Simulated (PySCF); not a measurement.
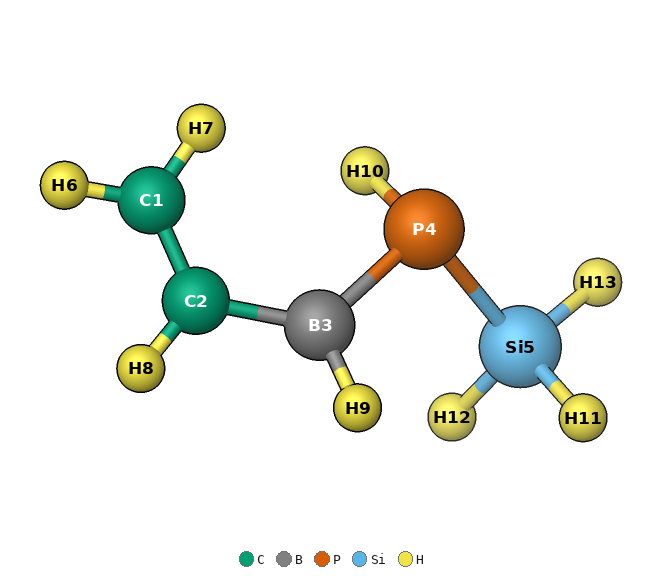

Computed geometry: PBE0-D3(BJ)/def2-SVP optimisation. No frequency run is at hand to confirm it as a minimum. Method: B3LYP/cc-pVTZ indirect spin-spin coupling, non-relativistic, gas phase (PySCF 2.14.0). Isotopes: 11B, 13C, 1H, 31P, 29Si.

Give the spin–spin coupling constants of these pairs, with the number of bonds between them: B3/H9, B3/P4, P4/H10, B3/H10, P4/H13, C1/P4, B3/H13, P4/H8, Si5/H9.

| pair | bonds apart | J (Hz) |
| --- | --- | --- |
| B3, H9 | 1 | 138.6 |
| B3, P4 | 1 | 33.5 |
| P4, H10 | 1 | 152.9 |
| B3, H10 | 2 | −2.9 |
| P4, H13 | 2 | 34.3 |
| C1, P4 | 3 | 13.1 |
| B3, H13 | 3 | 7.2 |
| P4, H8 | 3 | 14.9 |
| Si5, H9 | 3 | −3.4 |

Timing: the B3LYP/cc-pVTZ indirect spin-spin coupling run behind this (13 atoms in its input) took 55 s of wall time on one thread of Arm Neoverse V2, with a peak memory of 1.1 GiB. The host was shared with other jobs, which can slow a run.
